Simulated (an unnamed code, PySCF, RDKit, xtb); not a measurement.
# C2H11AlO2Si: which of the isomers drawn lies lowest?, part 2 of 3

Which of a sample of isomers of C2H11AlO2Si is the most stable in the gas at 298.15 K, and what are its properties? The sample is small against all isomers, and the most stable one of this formula need not be in it.

xtb, the unnamed code and PySCF; isolated molecules. Earlier steps stand in the parts before.

### Step 6. Refinement at PBE0-D4/def2-SVP

4 candidates are relaxed at PBE0-D4/def2-SVP (chosen among the lowest in one piece). The first, c638b:

The input, input.yaml:

```yaml
basis:
  gaussian:
    orbitals: def2-SVP
crystal:
  periodic: [false, false, false]
  atoms:
    - symbol: C
      position_ang: [-1.589325, 0.069112, 0.196812]
    - symbol: C
      position_ang: [1.255350, 1.213734, -1.394508]
    - symbol: Al
      position_ang: [0.236057, -0.320001, -0.535401]
    - symbol: O
      position_ang: [0.609646, -1.841522, -1.058243]
    - symbol: O
      position_ang: [1.304758, -0.191959, 1.184028]
    - symbol: Si
      position_ang: [1.699216, -0.669652, 2.714340]
    - symbol: H
      position_ang: [-1.883776, -0.601345, 1.009425]
    - symbol: H
      position_ang: [-2.357406, -0.039436, -0.572768]
    - symbol: H
      position_ang: [-1.692972, 1.086493, 0.581610]
    - symbol: H
      position_ang: [2.337543, 1.060678, -1.485565]
    - symbol: H
      position_ang: [0.900749, 1.348071, -2.419806]
    - symbol: H
      position_ang: [1.115181, 2.188682, -0.915134]
    - symbol: H
      position_ang: [0.777728, -2.711538, -1.384861]
    - symbol: H
      position_ang: [1.688180, 0.613279, 0.824151]
    - symbol: H
      position_ang: [1.200198, -2.030121, 2.800375]
    - symbol: H
      position_ang: [3.156275, -0.568198, 2.805269]
    - symbol: H
      position_ang: [1.051069, 0.254595, 3.643058]
scf:
  lower_state_search: "off"
relax:
  f_tol: 0.006
hamiltonian:
  xc: pbe0
  dispersion: d4
```

On the command line:

```
$ dft run input.yaml --threads 2 --pin off --max-ram 6090MiB --events-out events.jsonl --progress --plain --runs-dir runs
```

What it wrote, cut to the lines that bear on the results:

```text
Warning: RAYON_NUM_THREADS=2 ignored (pool sized by the plan → 2); use --threads N
[...]
Functional definition: PBE0
  name "PBE0"
[...]
1534 factors; integrals over basis functions are off by at most 6.5e-4 eV
[...]
mean field -20801.88404977 eV, -764.4551388056 hartree, gradient 4.3e-6 eV, S^2 0.000000; 0 other end points of the search recorded, 0 dependent functions left out
[...]
Atom 13 at     1.231719     1.244101     2.047962 Å, force     0.001257     0.003023     0.002097 eV/Å
Atom 14 at     0.891240    -2.140035     2.599151 Å, force     0.000835     0.000536     0.000029 eV/Å
Atom 15 at     3.113954    -1.505217     1.545580 Å, force     0.000789     0.000006    -0.000149 eV/Å
Atom 16 at     2.206651    -0.397806     3.381564 Å, force     0.001078    -0.000873     0.000212 eV/Å
Dipole moment:    -0.098840     0.013640     0.049252 e Å
Checks for a lower state left out: stability, starts, cluster_reference, orbital_swaps, neighbouring_geometries, increment
```

Run time: 2.2 min. Hardware: 2 threads of Arm Neoverse V2, shared host; peak memory 0.37 GiB.

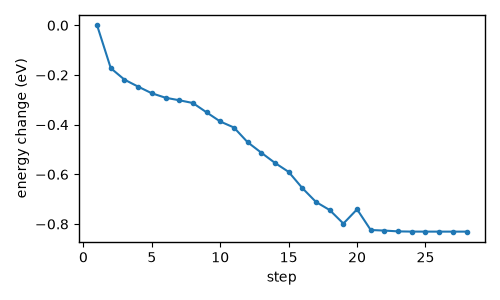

Energy along the run, all evaluated steps.

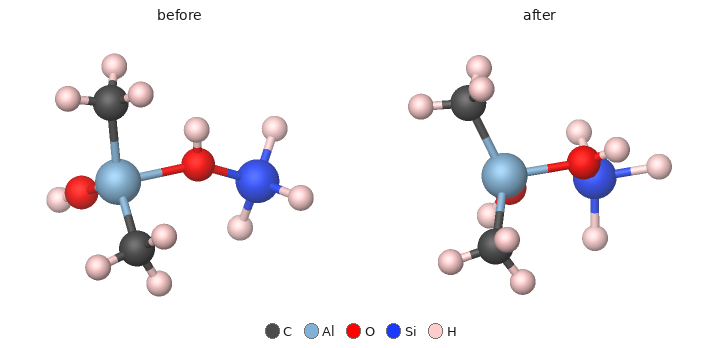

Before and after, at one scale.

After the run. Some bond lengths: C1–Al3 1.960 Å, C2–Al3 1.956 Å, Al3–O4 1.828 Å, Al3–O5 1.910 Å, O4–Si6 2.024 Å, O5–Si6 1.792 Å, C1–H7 1.103 Å, C1–H8 1.104 Å, C1–H9 1.104 Å, C2–H10 1.103 Å, C2–H11 1.104 Å, C2–H12 1.104 Å, O4–H13 0.960 Å, O5–H14 0.962 Å, Si6–H15 1.495 Å, Si6–H16 1.490 Å. Some angles: C1–Al3–C2 122.6°, C1–Al3–O4 113.8°, C1–Al3–O5 110.5°, C2–Al3–O4 114.8°, C2–Al3–O5 109.3°, O4–Al3–O5 75.8°, Al3–O4–Si6 102.2°, Al3–O5–Si6 108.2°, O4–Si6–O5 73.7°, Al3–C1–H7 112.5°.

### Step 7. The relaxed candidates

```
label     spin  r2SCAN-D4/def2-SVP (kcal/mol)  PBE0-D4/def2-SVP, relaxed (kcal/mol)     time                                               note
c638b  singlet                            2.2                                   0.0  2.2 min   rearranged to [CH3][Al]1([CH3])[OH][SiH3][OH]1 ‡
c723b  singlet                            0.2                                   1.3  2.1 min  rearranged to [CH3][AlH]1[OH][SiH2]([CH3])[OH]1 ‡
c723a  singlet                            0.0                                   2.6  3.1 min                                                   
c892a  singlet                           13.1                                  18.3  2.6 min
```

‡ marks the bonded skeleton alone, with all bonds drawn single: no Lewis structure was assigned that passes a check against the bond lengths.

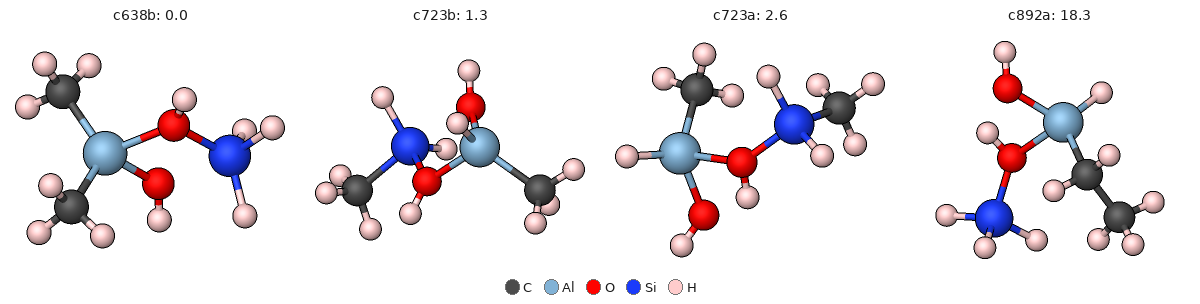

The relaxed structures, with energies at PBE0-D4/def2-SVP in kcal/mol.

### Step 8. Harmonic analysis of the finalists

The lowest few go on as finalists. In this search the thermal terms come from GFN2-xTB at its own nearest minimum. The first, c638b:

The input, start.xyz:

```xyz
17
c638b
C     -1.683363     0.181645    -0.027087
C      1.220829     1.131573    -1.595749
Al     0.268246     0.144678    -0.201878
O      1.018083    -1.459822     0.250530
O      1.098522     0.474416     1.486394
Si     1.793175    -1.068121     2.078227
H     -2.036448    -0.343231     0.876342
H     -2.184026    -0.287655    -0.891818
H     -2.067671     1.215124     0.024310
H      2.313138     1.002186    -1.520516
H      0.923173     0.802433    -2.606135
H      1.012526     2.214661    -1.549954
H      0.688723    -2.348060     0.095858
H      1.231719     1.244101     2.047962
H      0.891240    -2.140035     2.599151
H      3.113954    -1.505217     1.545580
H      2.206651    -0.397806     3.381564
```

On the command line:

```
$ xtb start.xyz --gfn 2 --ohess tight
```

What it wrote, cut to the lines that bear on the results:

```text
[...]
         ::                     SUMMARY                     ::
         :::::::::::::::::::::::::::::::::::::::::::::::::::::
         :: total energy             -20.936449464202 Eh    ::
         :: gradient norm              0.000255857946 Eh/a0 ::
         :: HOMO-LUMO gap              3.327725143068 eV    ::
         ::.................................................::
         :: SCC energy               -21.143980371539 Eh    ::
         :: -> isotropic ES            0.096863246798 Eh    ::
         :: -> anisotropic ES          0.009896791499 Eh    ::
         :: -> anisotropic XC          0.000345553245 Eh    ::
         :: -> dispersion             -0.009707888232 Eh    ::
         :: repulsion energy           0.207530907337 Eh    ::
         :: add. restraining           0.000000000000 Eh    ::
         :: total charge              -0.000000000000 e     ::
         :::::::::::::::::::::::::::::::::::::::::::::::::::::
[...]
          | TOTAL ENERGY              -20.936449464202 Eh   |
          | TOTAL ENTHALPY            -20.802870387367 Eh   |
          | TOTAL FREE ENERGY         -20.856390079023 Eh   |
          | GRADIENT NORM               0.000255831422 Eh/α |
[...]
```

### Step 9. Thermal terms of the finalists

As xtb prints them, at 298.15 K, with its own treatment of low modes:

```
label                               SMILES     spin  lowest mode (cm⁻¹)  zero-point (kcal/mol)  G − E (kcal/mol)
c638b   [CH3][Al]1([CH3])[OH][SiH3][OH]1 ‡  singlet                  23                   74.7              50.2
c723b  [CH3][AlH]1[OH][SiH2]([CH3])[OH]1 ‡  singlet                 32i                   75.6              52.1
c723a        C[SiH2][OH+][AlH-]([CH3])[OH]  singlet                  12                   75.4              51.3
c892a       C[CH2][Al@H-]([OH])[OH+][SiH3]  singlet                  45                   75.6              51.8
```

‡ marks the bonded skeleton alone, with all bonds drawn single: no Lewis structure was assigned that passes a check against the bond lengths.

c723b keeps an imaginary mode, a small one that points to a nearly free motion; the harmonic terms are rough for it.

### Step 10. The final energy

Single points at CCSD(T)/def2-SVP + MP2/def2-TZVPP - MP2/def2-SVP on the refined geometries decide the order.

c638b, CCSD(T)/def2-SVP:

The input, input.yaml:

```yaml
crystal:
  periodic: [false, false, false]
  atoms:
    - symbol: C
      position_ang: [-1.683363, 0.181645, -0.027087]
    - symbol: C
      position_ang: [1.220829, 1.131573, -1.595749]
    - symbol: Al
      position_ang: [0.268246, 0.144678, -0.201878]
    - symbol: O
      position_ang: [1.018083, -1.459822, 0.250530]
    - symbol: O
      position_ang: [1.098522, 0.474416, 1.486394]
    - symbol: Si
      position_ang: [1.793175, -1.068121, 2.078227]
    - symbol: H
      position_ang: [-2.036448, -0.343231, 0.876342]
    - symbol: H
      position_ang: [-2.184026, -0.287655, -0.891818]
    - symbol: H
      position_ang: [-2.067671, 1.215124, 0.024310]
    - symbol: H
      position_ang: [2.313138, 1.002186, -1.520516]
    - symbol: H
      position_ang: [0.923173, 0.802433, -2.606135]
    - symbol: H
      position_ang: [1.012526, 2.214661, -1.549954]
    - symbol: H
      position_ang: [0.688723, -2.348060, 0.095858]
    - symbol: H
      position_ang: [1.231719, 1.244101, 2.047962]
    - symbol: H
      position_ang: [0.891240, -2.140035, 2.599151]
    - symbol: H
      position_ang: [3.113954, -1.505217, 1.545580]
    - symbol: H
      position_ang: [2.206651, -0.397806, 3.381564]
basis:
  gaussian:
    orbitals: def2-SVP
correlation:
  method: ccsd_t
  frozen_orbitals: {O: 1, Al: 5, Si: 5, C: 1, H: 0}
```

On the command line:

```
$ dft run input.yaml --threads 2 --pin off --max-ram 6090MiB --events-out events.jsonl --progress --plain --runs-dir runs
```

What it wrote, cut to the lines that bear on the results:

```text
Warning: RAYON_NUM_THREADS=2 ignored (pool sized by the plan → 2); use --threads N
Functional definition: HF
  name "HF"
[...]
1446 factors; integrals over basis functions are off by at most 1.3e-3 eV
[...]
mean field -20748.75871490 eV, -762.5028187589 hartree, gradient 1.5e-6 eV, S^2 0.000000; 0 other end points of the search recorded, 0 dependent functions left out
14 core orbitals not correlated: weight in the atoms' cores, before any rotation towards them, 1.000 or more for the frozen orbitals, at most 0.000 for the correlated occupied ones
reference -20748.75871490 eV, -762.5028187589 hartree; 19, 19 occupied and 114, 114 virtual orbitals, 1446 factors
second order -23.22717805 eV of doubles, -0.00000000 eV of singles
cycle   1  -24.38721046 eV  change    -1.2e0 eV  update   1.0e-1
[...]
cycle   8  -25.13329992 eV  change    1.4e-5 eV  update   3.3e-5
perturbative correction -0.59087945 eV, -0.0217144193 hartree
Total energy: -20774.48289428 eV, -763.4481649144 hartree
```

It took 55 s on 2 threads of Arm Neoverse V2, shared host; peak memory 1.2 GiB.

### Step 11. c638b at MP2/def2-TZVPP

Changes to input.yaml since step 10:

```diff
@@ -39,5 +39,6 @@
   gaussian:
-    orbitals: def2-SVP
+    orbitals: def2-TZVPP
+total_charge: 0
 correlation:
-  method: ccsd_t
+  method: mp2
   frozen_orbitals: {O: 1, Al: 5, Si: 5, C: 1, H: 0}
```

On the command line:

```
$ dft run input.yaml --threads 2 --pin off --max-ram 6090MiB --events-out events.jsonl --progress --plain --runs-dir runs
```

What it wrote, cut to the lines that bear on the results:

```text
Warning: RAYON_NUM_THREADS=2 ignored (pool sized by the plan → 2); use --threads N
[... 2 set-up lines as earlier in the session ...]
[...]
2098 factors; integrals over basis functions are off by at most 1.2e-3 eV
[...]
mean field -20761.43427512 eV, -762.9686370050 hartree, gradient 1.9e-6 eV, S^2 0.000000; 0 other end points of the search recorded, 0 dependent functions left out
14 core orbitals not correlated: weight in the atoms' cores, before any rotation towards them, 1.000 or more for the frozen orbitals, at most 0.000 for the correlated occupied ones
reference -20761.43427512 eV, -762.9686370050 hartree; 19, 19 occupied and 329, 329 virtual orbitals, 2098 factors
second order -29.27239099 eV of doubles, -0.00000000 eV of singles
Total energy: -20790.70666611 eV, -764.0443775323 hartree
```

Run time: 20 s. Hardware: 2 threads of Arm Neoverse V2, shared host; peak memory 1.3 GiB.

### Step 12. c723b at CCSD(T)/def2-SVP

The input, input.yaml:

```yaml
crystal:
  periodic: [false, false, false]
  atoms:
    - {symbol: C, position_ang: [-1.582433, 0.353185, -1.451620]}
    - {symbol: C, position_ang: [3.229017, 0.602938, 1.511768]}
    - {symbol: Al, position_ang: [1.970418, -0.829495, 1.082023]}
    - {symbol: O, position_ang: [0.835741, -0.238292, -0.340930]}
    - {symbol: O, position_ang: [0.353678, -0.756289, 1.883639]}
    - {symbol: Si, position_ang: [-0.855608, -0.160620, 0.229830]}
    - {symbol: H, position_ang: [-2.673335, 0.470587, -1.338614]}
    - {symbol: H, position_ang: [-1.420400, -0.401817, -2.239308]}
    - {symbol: H, position_ang: [-1.194484, 1.321363, -1.811813]}
    - {symbol: H, position_ang: [-1.543010, -1.460147, 0.485685]}
    - {symbol: H, position_ang: [-1.199004, 0.992113, 1.105591]}
    - {symbol: H, position_ang: [1.007158, 0.069032, -1.237021]}
    - {symbol: H, position_ang: [2.462539, -2.320688, 0.791490]}
    - {symbol: H, position_ang: [3.777493, 0.397627, 2.446994]}
    - {symbol: H, position_ang: [2.719029, 1.572385, 1.639394]}
    - {symbol: H, position_ang: [3.993978, 0.730004, 0.726026]}
    - {symbol: H, position_ang: [-0.021968, -1.417606, 2.469607]}
basis:
  gaussian:
    orbitals: def2-SVP
correlation:
  method: ccsd_t
  frozen_orbitals: {O: 1, Al: 5, Si: 5, C: 1, H: 0}
```

On the command line:

```
$ dft run input.yaml --threads 2 --pin off --max-ram 6090MiB --events-out events.jsonl --progress --plain --runs-dir runs
```

What it wrote, cut to the lines that bear on the results:

```text
Warning: RAYON_NUM_THREADS=2 ignored (pool sized by the plan → 2); use --threads N
[... 2 set-up lines as earlier in the session ...]
[...]
1446 factors; integrals over basis functions are off by at most 1.3e-3 eV
[...]
mean field -20748.74622091 eV, -762.5023596132 hartree, gradient 1.4e-6 eV, S^2 0.000000; 0 other end points of the search recorded, 0 dependent functions left out
14 core orbitals not correlated: weight in the atoms' cores, before any rotation towards them, 1.000 or more for the frozen orbitals, at most 0.000 for the correlated occupied ones
reference -20748.74622091 eV, -762.5023596132 hartree; 19, 19 occupied and 114, 114 virtual orbitals, 1446 factors
second order -23.19004169 eV of doubles, -0.00000000 eV of singles
cycle   1  -24.34589138 eV  change    -1.2e0 eV  update   1.0e-1
[...]
cycle   8  -25.09795656 eV  change    2.3e-5 eV  update   3.8e-5
perturbative correction -0.59075172 eV, -0.0217097252 hartree
Total energy: -20774.43492920 eV, -763.4464022302 hartree
```

Wall time 54 s (2 threads of Arm Neoverse V2, shared host); peak memory 1.2 GiB.

### Step 13. The ranking

Energies in kcal/mol from c638b; G adds the thermal terms to the CCSD(T)/def2-SVP + MP2/def2-TZVPP - MP2/def2-SVP energy.

```
label                               SMILES     spin  PBE0-D4/def2-SVP  HF/def2-SVP  MP2/def2-SVP  CCSD(T)/def2-SVP + MP2/def2-TZVPP - MP2/def2-SVP     G  share at equilibrium     T1
c638b   [CH3][Al]1([CH3])[OH][SiH3][OH]1 ‡  singlet               0.0          0.0           0.0                                               0.0   0.0                92.3 %  0.010
c723a        C[SiH2][OH+][AlH-]([CH3])[OH]  singlet               2.6         -0.5           2.0                                               0.5   1.5                 6.9 %  0.010
c723b  [CH3][AlH]1[OH][SiH2]([CH3])[OH]1 ‡  singlet               1.3          0.3           1.1                                               1.0   2.8                 0.8 %  0.010
c892a       C[CH2][Al@H-]([OH])[OH+][SiH3]  singlet              18.3         14.8          16.7                                              17.5  19.1               < 0.1 %  0.010
```

‡ marks the bonded skeleton alone, with all bonds drawn single: no Lewis structure was assigned that passes a check against the bond lengths.

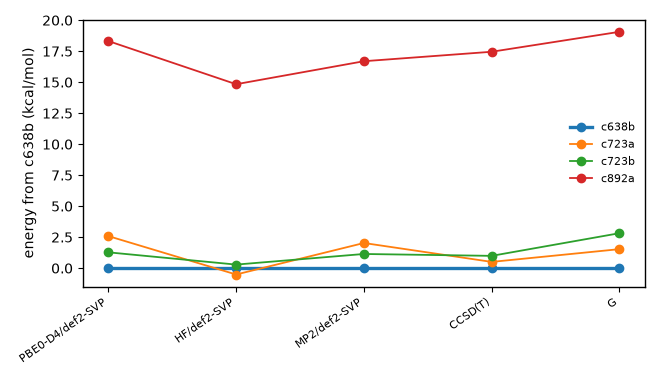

The finalists at each level, measured from c638b.

Lowest found: c638b, `[CH3][Al]1([CH3])[OH][SiH3][OH]1` ‡, a singlet. Some bond lengths: C1–Al3 1.960 Å, C2–Al3 1.956 Å, Al3–O4 1.828 Å, Al3–O5 1.910 Å, O4–Si6 2.024 Å, O5–Si6 1.792 Å, C1–H7 1.103 Å, C1–H8 1.104 Å, C1–H9 1.104 Å, C2–H10 1.103 Å, C2–H11 1.104 Å, C2–H12 1.104 Å, O4–H13 0.960 Å, O5–H14 0.962 Å, Si6–H15 1.495 Å, Si6–H16 1.490 Å. Some angles: C1–Al3–C2 122.6°, C1–Al3–O4 113.8°, C1–Al3–O5 110.5°, C2–Al3–O4 114.8°, C2–Al3–O5 109.3°, O4–Al3–O5 75.8°, Al3–O4–Si6 102.2°, Al3–O5–Si6 108.2°, O4–Si6–O5 73.7°, Al3–C1–H7 112.5°.

```xyz
17

C    -1.6834    0.1816   -0.0271
C     1.2208    1.1316   -1.5957
Al    0.2682    0.1447   -0.2019
O     1.0181   -1.4598    0.2505
O     1.0985    0.4744    1.4864
Si    1.7932   -1.0681    2.0782
H    -2.0364   -0.3432    0.8763
H    -2.1840   -0.2877   -0.8918
H    -2.0677    1.2151    0.0243
H     2.3131    1.0022   -1.5205
H     0.9232    0.8024   -2.6061
H     1.0125    2.2147   -1.5500
H     0.6887   -2.3481    0.0959
H     1.2317    1.2441    2.0480
H     0.8912   -2.1400    2.5992
H     3.1140   -1.5052    1.5456
H     2.2067   -0.3978    3.3816
```

‡ marks the bonded skeleton alone, with all bonds drawn single: no Lewis structure was assigned that passes a check against the bond lengths.

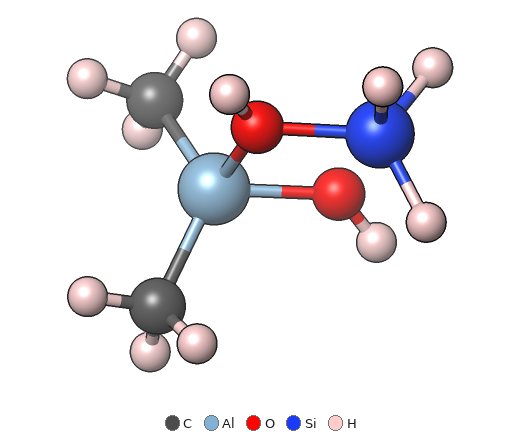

The lowest structure found, seen from a chosen angle (carbon dark grey, aluminium light blue, oxygen red, silicon blue, hydrogen pink).

(Continued in part 3 of 3.)
